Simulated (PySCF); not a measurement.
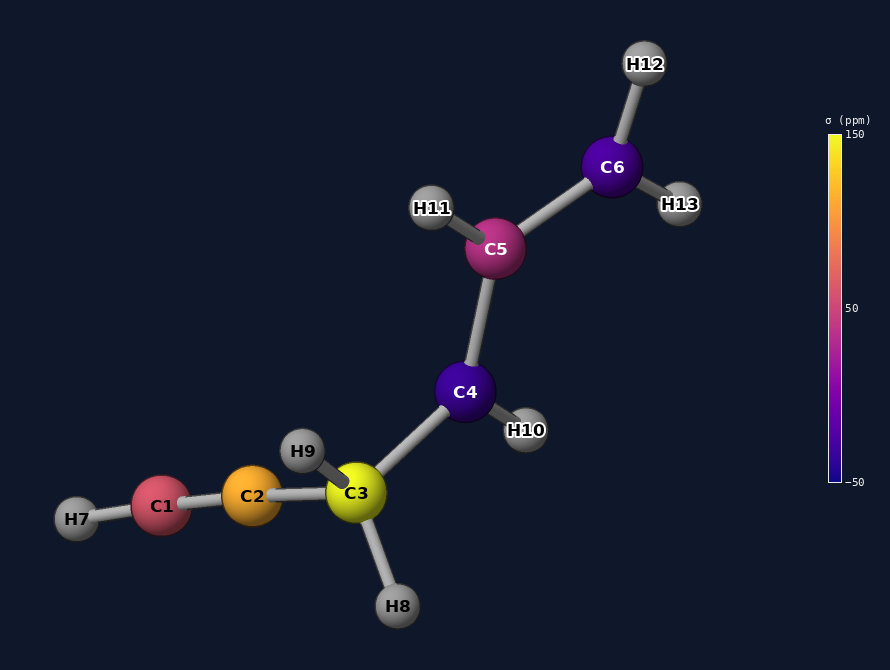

Atoms are coloured by their isotropic NMR shieldings (C only, the others grey). Charge +1, singlet. Geometry: an image of a reaction path computed with GFN2-xTB, not a minimum. Level of theory: GIAO PBE0/pcSseg-1 NMR shielding, non-relativistic, gas phase (PySCF 2.14.0).

> Which C atom is the most shielded (lowest chemical shift)?

C3 (149.9 ppm).

> Which C atom is the least shielded (highest chemical shift)?

C4 (−31.9 ppm).

> How wide is the range of C shifts?

181.8 ppm.

Give the isotropic NMR shieldings of the C atoms atom by atom.

```
atom  σ (ppm)
  C1     61.2
  C2    114.3
  C3    149.9
  C4    −31.9
  C5     36.8
  C6    −24.1
```

The PBE0/pcSseg-1 NMR shielding run behind this (13 atoms in its input) took 10 s (wall time) on one thread of Intel Xeon at 2.8 GHz, with a peak memory of 0.7 GiB. The host was shared with other jobs, which can slow a run.
